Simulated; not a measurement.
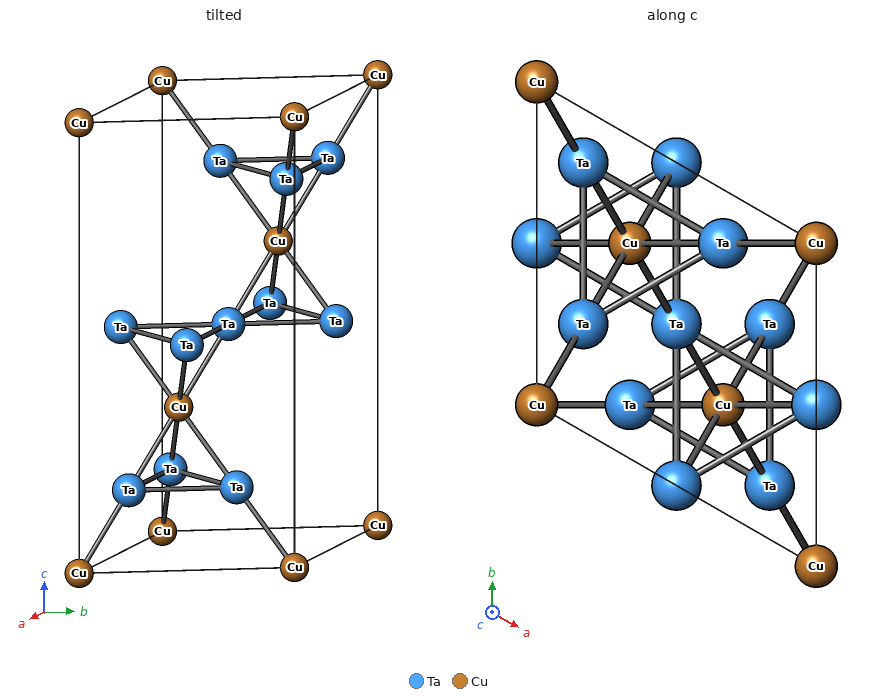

This ball-and-stick model is shown slightly off an axis and along the c axis. Thin lines show the conventional unit cell, with boundary atoms drawn in all their periodic places. Cell: a = 5.52 Å, b = 5.52 Å, c = 11.71 Å, α = 90.00°, β = 90.00°, γ = 120.00°.

Provenance: a random cell made by a generator, so it need not be a real form of the compound. Earlier steps of the study may have refined or changed the cell and positions. It went into a calculation with the program.

Q: Explain the picture.

A: Chemical formula Ta3Cu. Space group R-3m (No. 166), lattice rhombohedral (trigonal R). One cell contains 9 Ta, 3 Cu, 12 atoms in all. Ta is linked to four Ta and two Cu (about 2.8 Å to Ta, 2.5 Å to Cu). Cu is linked to six Ta at about 2.5 Å. The bonds build a three-dimensional framework.

Theory: DFT PBE, scalar-relativistic, plane waves, PAW. Numerical settings: 420 eV cutoff, k-points about 0.12 Å⁻¹ apart, Gaussian smearing of 0.1 eV, no spin polarisation.

Q: Is it conducting or gapped at this level?

A: A metal: bands cross the Fermi level.

Q: What are the atomic charges by Bader's partition?

A: Ta +0.38 e; Cu -1.14 e.

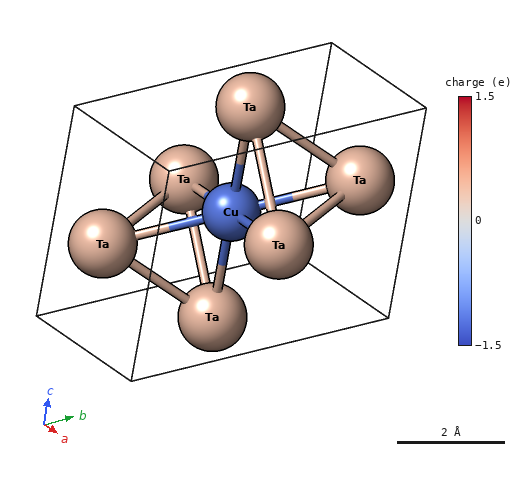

The atoms coloured by those charges. The run's cell of 4 atoms is drawn, so axes and origin can differ from the first picture.

Q: Has the structure come to rest?

A: Yes. All forces vanish to within 0.01 eV/Å. The pressure is 0.0 GPa, close to zero.

The PBE single point behind this (4 atoms in its input) took 58 s (wall time) on one thread of AMD EPYC 9R45 (Zen 5), with a peak memory of 1.1 GiB. Launch command: `dft run input.yaml --threads 1 --pin off --max-ram 2560MiB --backend cpu --events-out ev --progress --plain --runs-dir out`. The host was shared, and the program was a development build.
